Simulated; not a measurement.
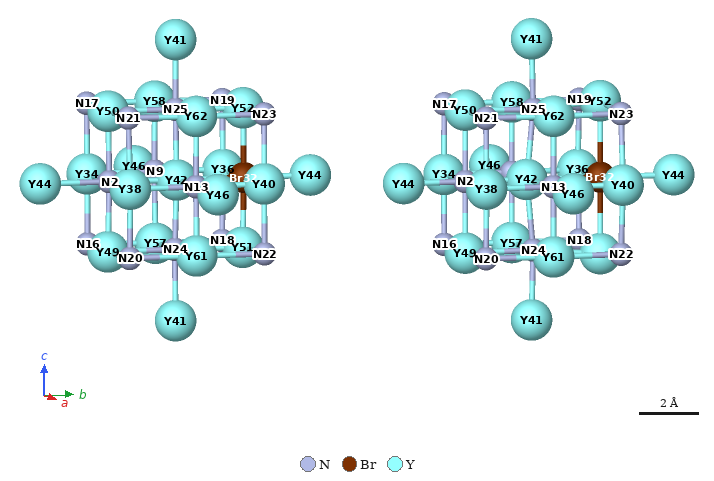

Two geometries of a defect cell of composition N₃₁BrY₃₂, drawn at one scale. One is the start of a relaxation, the other its converged end. The picture is a ball-and-stick view of the atoms within 5.0 Å of the atom that moves most (axes of the cell of the calculation (origin shifted)), seen slightly off an axis.

Method: DFT, PBEsol, PAW, plane waves. Settings: plane-wave cutoff 420 eV; k-point mesh 1 × 1 × 1; mesh shifted by (0.25, 0.25, 0.25); collinear spin; atoms relaxed in a fixed cell; force threshold 0.03 eV/Å; at most 80 steps.

> Which of the two is the end point?

The right one is the relaxed one. The atoms of the start lie slightly off their symmetric places, so part of the fall in energy undoes that. The energy falls by 4.153 eV per cell of the calculation in 5 geometry steps. Largest force component: 6.5 eV/Å at the start, 0.027 eV/Å at the end. The largest moves, 0.25 Å, are those of Y42 and Y52. Y42 goes roughly along −b. Largest moves by element: Y 0.25 Å, N 0.06 Å, Br 0.04 Å. The lattice vectors keep their values. Near-neighbour distances that change, for instance: Y42–Y51 3.379 → 3.739 Å, Y36–Y52 3.402 → 3.744 Å, Y42–Y52 3.402 → 3.731 Å, Y40–Y42 3.412 → 3.741 Å. Bond angles that change, for instance: Y42–N25–Y52 88.4° → 100.8°, Y36–N9–Y42 89.2° → 100.1°, Y40–N13–Y42 89.6° → 99.4°.

The PBEsol relaxation behind this (64 atoms in its input) took 9.2 s (wall time) on one NVIDIA GB200 GPU, with 8 threads of Arm Neoverse V2. Command: `dft run in.yaml --threads 8 --pin off --max-ram 118750MiB --runs-dir r --events-out ev --progress --plain --backend cuda --devices 0, --max-vram 170GiB`. The host was shared, and the program was a development build.
